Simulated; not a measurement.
C2H4ClN: several calculations on one system

## 1. Relaxation

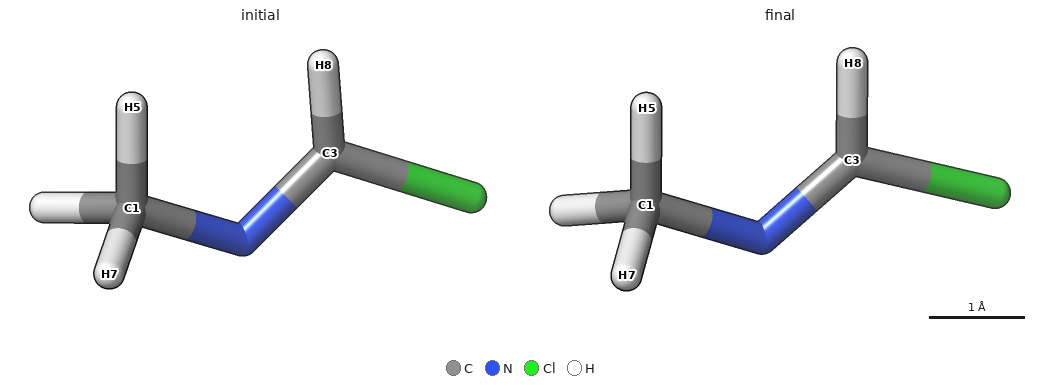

The structure of C2H4ClN before (left) and after (right) a relaxation, at one scale.

A stick model, seen at a tilt.

The run was meant to prepare an end point of a later path (torsion) calculation, from a guessed geometry; whether the relaxed structure still is that end point isn't judged here.

The calculation used an electronic-structure code, RKS PBE-D4/def2-SVP.

Input
```yaml
crystal:
  periodic: [false, false, false]
  atoms:
    - { symbol: C, position_ang: [0.066, 1.0013, 0.2655] }
    - { symbol: "N", position_ang: [0.361, -0.3325, 0.588] }
    - { symbol: C, position_ang: [-0.0516, -1.2038, -0.2794] }
    - { symbol: Cl, position_ang: [0.4201, -2.8393, 0.0431] }
    - { symbol: H, position_ang: [-0.5268, 1.1444, -0.7079] }
    - { symbol: H, position_ang: [-0.6027, 1.4851, 1.0487] }
    - { symbol: H, position_ang: [0.9578, 1.6469, 0.1858] }
    - { symbol: H, position_ang: [-0.5316, -0.9592, -1.1996] }
basis:
  gaussian: { orbitals: def2-SVP }
hamiltonian:
  xc: pbe
  dispersion: d4
relax:
  f_tol: 0.015
  max_steps: 40
```

Run as
```bash
dft run input.yaml --threads 1 --pin off --max-ram 2048MiB --backend cpu --events-out ev --progress --plain --runs-dir out
```

Question: What changed between the two?

Answer: After 8 geometry steps the energy has fallen by 24.0 kJ/mol. The largest force component goes from 3.3 to 0.013 eV/Å. The largest move after the best rigid fit is that of H8, 0.11 Å. By element the largest moves are H 0.11 Å, C 0.08 Å, Cl 0.07 Å, N 0.04 Å. Among the contacts that change: C3–H8 1.066 → 1.115 Å, C1–N2 1.404 → 1.444 Å, N2–C3 1.297 → 1.260 Å, C1–H5 1.149 → 1.117 Å. Bond angles that change, for instance: Cl4–C3–H8 120.0° → 111.4°, N2–C3–Cl4 115.0° → 121.9°, H5–C1–H6 103.1° → 108.6°. The run took 40 s on 1 thread of Intel(R) Xeon(R) Processor @ 2.50GHz (Skylake/Cascade Lake), on a shared host, peak memory 0.13 GiB.

## 2. Relaxation

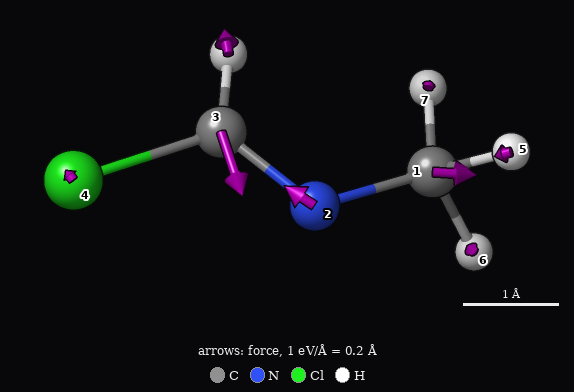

Starting geometry of C2H4ClN with the computed forces as purple arrows. A ball-and-stick model, seen from a free direction.

The run was meant to prepare an end point of a later path (torsion) calculation, from a guessed geometry; whether the relaxed structure still is that end point isn't judged here.

All numbers below come from RKS PBE-D4/def2-SVP. Set-up: no spin polarisation; force threshold 0.015 eV/Å; at most 40 steps.

**What follows when this structure is relaxed?**

It isn't relaxed: the largest force vector, on a C atom, is 4.03 eV/Å. The final displacements follow the starting forces only in part (cosine between the two patterns 0.43). The atom that moves furthest after the best rigid fit is an H atom (0.10 Å). By element the largest moves are H 0.10 Å, Cl 0.09 Å, C 0.08 Å, N 0.04 Å. Some distances before and after: C–H 1.066 → 1.115 Å, C–N 1.404 → 1.445 Å, C–H 1.149 → 1.110 Å, C–N 1.297 → 1.261 Å. Bond angles that change, for instance: Cl–C–H 120.0° → 111.4°, N–C–Cl 115.0° → 121.9°, N–C–H 114.9° → 109.2°. After 7 geometry steps the energy has fallen by 6.00 kcal/mol. The largest force component goes from 3.8 to 0.012 eV/Å. Cost: 35 s on 1 thread of Intel(R) Xeon(R) Processor @ 2.50GHz (Skylake/Cascade Lake), with other jobs on the host, peak memory 0.13 GiB.

## 3. Path

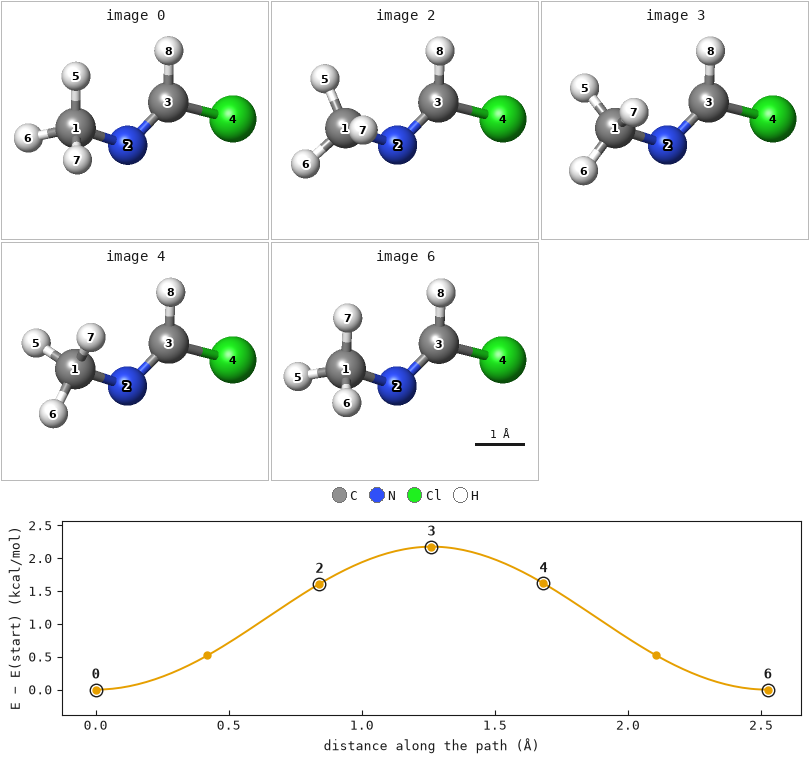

A search for the minimum-energy path of C$_{2}$H$_{4}$ClN by the nudged elastic band. Images are numbered from 0 (start) to 6 (end). A ball-and-stick model, seen at a tilt.

The calculation used RKS PBE-D4/def2-SVP. Set-up: 5 movable images; climbing image; force threshold 0.03 eV/Å; iteration limit 60; starting path through a guess of the saddle point.

Q: What happens along the path, and what is the barrier?

A: The two ends have the same energy, and the highest point, image 3, lies 2.18 kcal/mol above the start. The motion is a rotation about the C1–N2 bond by about 120°. No bond forms or breaks between the ends. Among the angles between lasting bonds that change up to the highest image: N2–C1–H5 114.8° → 111.9°, N2–C1–H7 109.2° → 111.9°. The band is converged. At the top, the vibrational analysis gives one imaginary mode (230i cm⁻¹), as a transition state must have.
